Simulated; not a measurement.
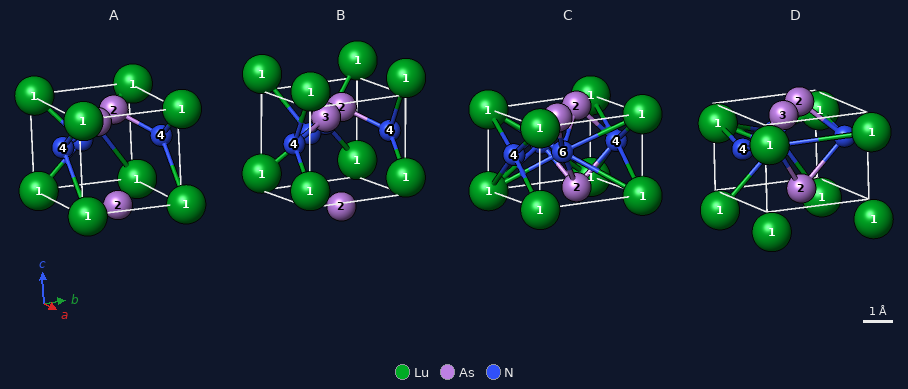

4 geometries from one relaxation of crystalline LuAs$_{2}$N$_{3}$ (built on the YB2Ru3-191 type type), in shuffled order. The picture is a ball-and-stick view of the cell of the calculation, seen slightly off an axis.

Case: shaken.

All numbers below come from DFT, PBEsol, plane waves, PAW. (plane-wave cutoff 420 eV; k-point mesh 6 × 6 × 6; occupations fermi dirac; smearing width 0.05 eV; no spin polarisation; cell and atoms relaxed; force threshold 0.01 eV/Å; at most 120 steps)

Question: Order the frames from highest to lowest energy.

Answer: C, D, A, B. They are steps 0, 5, 9, 25, at +1141 meV per atom, +738 meV per atom, +223 meV per atom relative to the last. The atom that moves furthest relative to the cell is an N atom (0.89 Å along [0 2 1]). Largest moves by element: N 0.89 Å, As 0.70 Å, Lu 0.62 Å. The drawn cell changes as follows: a 5.464 → 5.138 Å (−6.0 %), b 5.482 → 5.138 Å (−6.3 %), c 2.883 → 3.517 Å (+22.0 %), α 90.3° → 90.0°, β 90.2° → 90.0°, γ 119.7° → 120.0°; the volume changes by +7.3 %. Among the contacts that change: As–N 2.056 → 3.224 Å, As–N 2.171 → 3.224 Å, As–N 2.205 → 3.224 Å, Lu–N 2.997 → 4.000 Å. Bonds break, among them: As–N (2.06 → 3.22 Å), As–N (2.17 → 3.22 Å), As–N (2.18 → 3.22 Å), As–N (2.19 → 3.22 Å). Among the angles between lasting bonds that change: Lu–N–Lu 55.2° → 90.7°, N–Lu–N 55.2° → 90.7°, N–Lu–N 102.0° → 67.2°. The space group (tolerance 0.01 Å) goes from P1 (No. 1) to P31m (No. 157). Over 20 accepted moves (25 points after the start) the energy falls by 1141 meV per atom. Largest force component: 0.81 eV/Å at the start, 0.0024 eV/Å at the end. The pressure goes from 0.96 to 0.01 GPa. The line search rejected the trial steps at points 13, 20 of the run. The SCF was repeated 3 times at an unchanged geometry on a basis and grid sized afresh for the cell, which shifted the energy by 21.5 meV per atom at most. The run took 6.9 min on 2 threads of Intel(R) Xeon(R) Platinum 8488C (Sapphire Rapids), with other jobs on the host, peak memory 0.62 GiB.
